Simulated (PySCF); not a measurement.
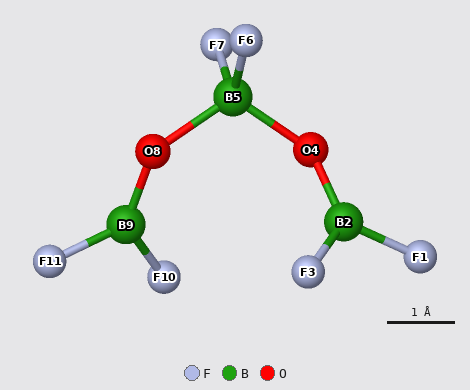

The structure as given in the input (ball-and-stick view, seen on its broad side; atoms are numbered from 1 in the order of the input).

**B$_{3}$O$_{2}$F$_{6}$ (charge −1): geometry relaxation**

B$_{3}$O$_{2}$F$_{6}$, charge −1, SMILES FB(F)O[B-](F)(F)OB(F)F, computed with PBE0-D3(BJ)/def2-SVP geometry optimisation, gas phase (PySCF 2.14.0).

## Input file
```
{"job": {"xc": "PBE0", "basis": "def2-SVP", "d3": "d3bj", "grid": 2, "kind": "geom", "shake": 0.01}, "charge": -1, "multiplicity": 1}
F     -2.598288    -0.959764    -1.209155
B     -1.612853    -0.212847    -0.702357
F     -1.258599     0.764212    -1.560630
O     -1.097706    -0.457214     0.460238
B     -0.069234     0.128212     1.263151
F     -0.564705     1.247470     1.939052
F      0.354435    -0.804123     2.206802
O      1.097173     0.562882     0.465233
B      1.670840     0.079913    -0.540927
F      1.382084    -1.063982    -1.212404
F      2.729541     0.686741    -1.098703
```

The first line tells a small driver script what to run in PySCF; the rest is the geometry in Å.

Machine: 1 CPU thread, shared host.

Launched with:
```bash
OMP_NUM_THREADS=1 python <driver script> task.json out
```

## Log
```
step   0  E = -823.26681713  max force = 0.052538
step   1  E = -823.27242609  max force = 0.005535
step   2  E = -823.27216197  max force = 0.004863
step   3  E = -823.27259119  max force = 0.002763
step   4  E = -823.27267622  max force = 0.001514
step   5  E = -823.27268637  max force = 0.000861
step   6  E = -823.27270460  max force = 0.000319
step   7  E = -823.27270477  max force = 0.000504
step   8  E = -823.27270798  max force = 0.000245
optimisation converged
```

## Trajectory as extended XYZ (Å, eV, eV/Å), 9 frames, from step=0 to step=8
```
11
Properties=species:S:1:pos:R:3:forces:R:3 step=0 energy=-22402.23116
F    -2.5983   -0.9598   -1.2092   -0.4030  -0.4113   0.0578
B    -1.6128   -0.2129   -0.7024   -0.0387   0.3147  -0.8722
F    -1.2586    0.7642   -1.5606    0.2748   0.1255   0.3066
O    -1.0977   -0.4572    0.4602   -0.3798  -0.4540  -0.0576
B    -0.0692    0.1282    1.2631    0.5538   0.5319   1.0678
F    -0.5647    1.2475    1.9390   -0.0352   0.0625  -0.2325
F     0.3544   -0.8041    2.2068    0.1194  -0.1844  -0.1170
O     1.0972    0.5629    0.4652   -1.6854   0.9904   2.3690
B     1.6708    0.0799   -0.5409    1.4971  -1.4441  -2.7016
F     1.3821   -1.0640   -1.2124   -0.3612   0.0886   0.3409
F     2.7295    0.6867   -1.0987    0.4582   0.3802  -0.1613
11
Properties=species:S:1:pos:R:3:forces:R:3 step=1 energy=-22402.38379
F    -2.5369   -0.9689   -1.2602    0.0128   0.0838  -0.0984
B    -1.5523   -0.2348   -0.7096    0.1876  -0.0545   0.2846
F    -1.1138    0.7782   -1.4763   -0.0989  -0.0131  -0.1240
O    -1.0916   -0.5177    0.4819   -0.1024  -0.0183   0.0472
B    -0.0549    0.1377    1.3064    0.0072  -0.0593  -0.2111
F    -0.6008    1.2444    1.9411   -0.0535   0.0154   0.0673
F     0.4159   -0.7918    2.2250   -0.0095   0.0166   0.0342
O     1.0683    0.6041    0.4717    0.1487   0.1694   0.1039
B     1.6212    0.0893   -0.5918   -0.2011  -0.0132   0.0555
F     1.2120   -1.0489   -1.1776    0.1115  -0.0826  -0.1522
F     2.6658    0.6798   -1.2006   -0.0024  -0.0441  -0.0070
11
Properties=species:S:1:pos:R:3:forces:R:3 step=2 energy=-22402.37660
F    -2.5422   -0.9476   -1.2679   -0.0759  -0.2130   0.1567
B    -1.5519   -0.2412   -0.6925   -0.0805   0.0771  -0.1384
F    -1.1365    0.7583   -1.4901    0.2313   0.1381   0.1071
O    -1.0974   -0.5197    0.5009   -0.0746  -0.0372  -0.1159
B    -0.0548    0.1412    1.3105    0.0318   0.0030  -0.0294
F    -0.6027    1.2476    1.9472   -0.0140   0.0126   0.0012
F     0.4196   -0.7802    2.2358    0.0096  -0.0042  -0.0049
O     1.0662    0.6048    0.4687   -0.1641  -0.1357   0.0130
B     1.6086    0.0829   -0.5984    0.2501   0.0282  -0.0521
F     1.2632   -1.0590   -1.2213   -0.2137   0.0257   0.1581
F     2.6606    0.6842   -1.1827    0.1000   0.1054  -0.0955
11
Properties=species:S:1:pos:R:3:forces:R:3 step=3 energy=-22402.38828
F    -2.5336   -0.9558   -1.2666   -0.0168  -0.0742   0.0524
B    -1.5456   -0.2402   -0.6971   -0.0305   0.0479  -0.0578
F    -1.1175    0.7667   -1.4798    0.0821   0.0400   0.0316
O    -1.0949   -0.5220    0.4961   -0.0473  -0.0376  -0.0093
B    -0.0554    0.1402    1.3088    0.0149  -0.0093  -0.0494
F    -0.6073    1.2438    1.9472   -0.0117   0.0120   0.0038
F     0.4206   -0.7819    2.2326    0.0135  -0.0008  -0.0007
O     1.0644    0.6084    0.4684   -0.0593  -0.0331   0.0230
B     1.6062    0.0880   -0.5996    0.1421  -0.0135   0.0012
F     1.2387   -1.0570   -1.2035   -0.1034   0.0186   0.0521
F     2.6573    0.6812   -1.1961    0.0165   0.0500  -0.0470
11
Properties=species:S:1:pos:R:3:forces:R:3 step=4 energy=-22402.39059
F    -2.5156   -0.9592   -1.2741   -0.0200  -0.0187   0.0317
B    -1.5326   -0.2411   -0.6985    0.0427  -0.0114  -0.0779
F    -1.0857    0.7601   -1.4787    0.0077   0.0310   0.0216
O    -1.0921   -0.5251    0.4978   -0.0507  -0.0021   0.0443
B    -0.0546    0.1385    1.3123    0.0045  -0.0078  -0.0397
F    -0.6098    1.2407    1.9516   -0.0086   0.0031   0.0009
F     0.4235   -0.7831    2.2356    0.0075  -0.0036   0.0012
O     1.0651    0.6108    0.4744    0.0563   0.0166   0.0583
B     1.6002    0.0911   -0.5973   -0.0759   0.0420  -0.0717
F     1.1953   -1.0442   -1.1958    0.0415  -0.0269   0.0007
F     2.6392    0.6828   -1.2172   -0.0050  -0.0223   0.0306
11
Properties=species:S:1:pos:R:3:forces:R:3 step=5 energy=-22402.39087
F    -2.5185   -0.9590   -1.2698    0.0354   0.0250  -0.0443
B    -1.5290   -0.2435   -0.7019   -0.0271   0.0354   0.0430
F    -1.0816    0.7671   -1.4702   -0.0287  -0.0441  -0.0337
O    -1.0934   -0.5284    0.4961    0.0103  -0.0186   0.0423
B    -0.0559    0.1368    1.3095    0.0000  -0.0014  -0.0189
F    -0.6143    1.2370    1.9500   -0.0052  -0.0011   0.0026
F     0.4258   -0.7839    2.2320    0.0017  -0.0037   0.0000
O     1.0628    0.6136    0.4729    0.0249   0.0177   0.0142
B     1.5962    0.0951   -0.6005    0.0051  -0.0132   0.0101
F     1.2059   -1.0511   -1.1882    0.0034   0.0027  -0.0163
F     2.6349    0.6876   -1.2197   -0.0197   0.0013   0.0012
11
Properties=species:S:1:pos:R:3:forces:R:3 step=6 energy=-22402.39136
F    -2.5140   -0.9595   -1.2743    0.0036   0.0083  -0.0039
B    -1.5296   -0.2422   -0.7001    0.0144  -0.0108  -0.0086
F    -1.0792    0.7621   -1.4746   -0.0097  -0.0028  -0.0028
O    -1.0946   -0.5270    0.4986   -0.0158   0.0021   0.0164
B    -0.0558    0.1368    1.3115    0.0034  -0.0002  -0.0127
F    -0.6129    1.2369    1.9532   -0.0035   0.0000   0.0014
F     0.4253   -0.7854    2.2329    0.0022  -0.0015  -0.0007
O     1.0631    0.6132    0.4746    0.0064   0.0032   0.0154
B     1.5942    0.0958   -0.6006    0.0133  -0.0114  -0.0007
F     1.2044   -1.0491   -1.1914   -0.0049   0.0054   0.0001
F     2.6321    0.6894   -1.2195   -0.0094   0.0079  -0.0038
11
Properties=species:S:1:pos:R:3:forces:R:3 step=7 energy=-22402.39137
F    -2.5102   -0.9575   -1.2785    0.0021  -0.0192   0.0074
B    -1.5243   -0.2445   -0.7018   -0.0160   0.0109  -0.0064
F    -1.0729    0.7583   -1.4775    0.0184   0.0070   0.0063
O    -1.0946   -0.5273    0.4995   -0.0114   0.0037  -0.0081
B    -0.0561    0.1357    1.3136    0.0032  -0.0019  -0.0048
F    -0.6137    1.2354    1.9557   -0.0013  -0.0033  -0.0007
F     0.4239   -0.7875    2.2347    0.0025  -0.0004   0.0001
O     1.0639    0.6127    0.4784    0.0114  -0.0080   0.0172
B     1.5925    0.0968   -0.5989   -0.0192   0.0195  -0.0259
F     1.2011   -1.0469   -1.1908    0.0069  -0.0052   0.0082
F     2.6233    0.6961   -1.2241    0.0035  -0.0032   0.0068
11
Properties=species:S:1:pos:R:3:forces:R:3 step=8 energy=-22402.39146
F    -2.5067   -0.9591   -1.2806    0.0005  -0.0018   0.0003
B    -1.5232   -0.2441   -0.7025    0.0032  -0.0093  -0.0025
F    -1.0680    0.7579   -1.4772    0.0009   0.0038   0.0009
O    -1.0956   -0.5272    0.4995   -0.0089   0.0101  -0.0014
B    -0.0568    0.1350    1.3140    0.0023  -0.0005  -0.0023
F    -0.6146    1.2340    1.9573   -0.0017  -0.0028   0.0005
F     0.4235   -0.7889    2.2342    0.0005  -0.0003  -0.0003
O     1.0632    0.6131    0.4795    0.0070  -0.0078   0.0101
B     1.5903    0.0985   -0.5992   -0.0100   0.0101  -0.0126
F     1.2004   -1.0464   -1.1897    0.0042  -0.0017   0.0050
F     2.6202    0.6985   -1.2250    0.0019   0.0005   0.0023
```

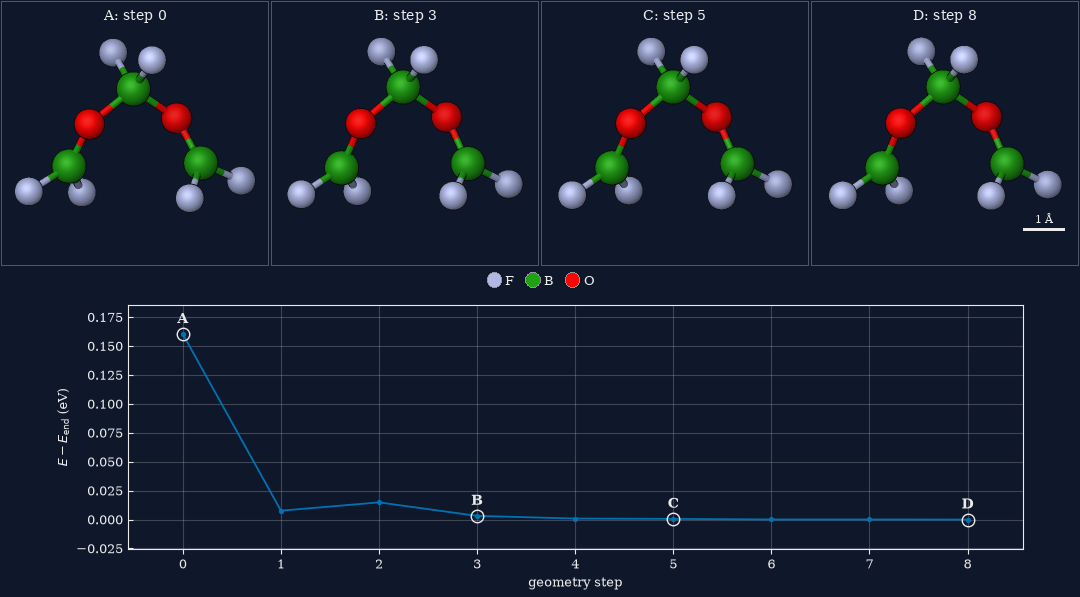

Frames of the relaxation (ball-and-stick view, seen at a tilt) above the curves, on which the letters mark them (steps are counted from 0).

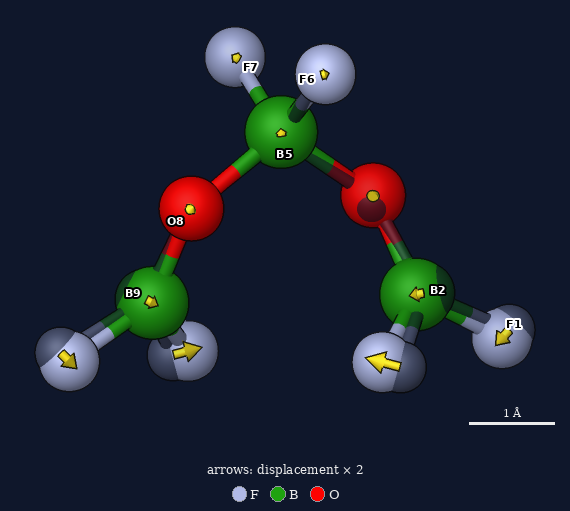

Start (faint) and end (solid) with the displacements as yellow arrows, magnified 2 times (ball-and-stick view, seen at a tilt). The two geometries are laid on each other by the best rigid fit. The atom that moves furthest after the best rigid fit is F3 (0.22 Å). By element the largest moves are F 0.22 Å, B 0.10 Å, O 0.07 Å. Among the contacts that change: O8–B9 1.255 → 1.306 Å, O4–B5 1.430 → 1.477 Å, B2–O4 1.295 → 1.307 Å, B9–F10 1.357 → 1.346 Å. Among the angles that change: B2–O4–B5 135.5° → 129.8°, F10–B9–F11 110.1° → 113.4°, O8–B9–F10 128.6° → 125.5°. After 8 geometry steps the energy has fallen by 0.160 eV. The largest force component goes from 2.7 to 0.013 eV/Å. (Atoms are counted from 1 in the order of the input.)

## Results in brief

| quantity | value |
| --- | --- |
| outcome | converged |
| total energy | −823.272708 hartree |
| point group | C2 |
| wall time | 2.1 min |
| peak memory | 0.78 GiB |

Hardware: one thread of Arm Neoverse V2. The machine was shared with other jobs.
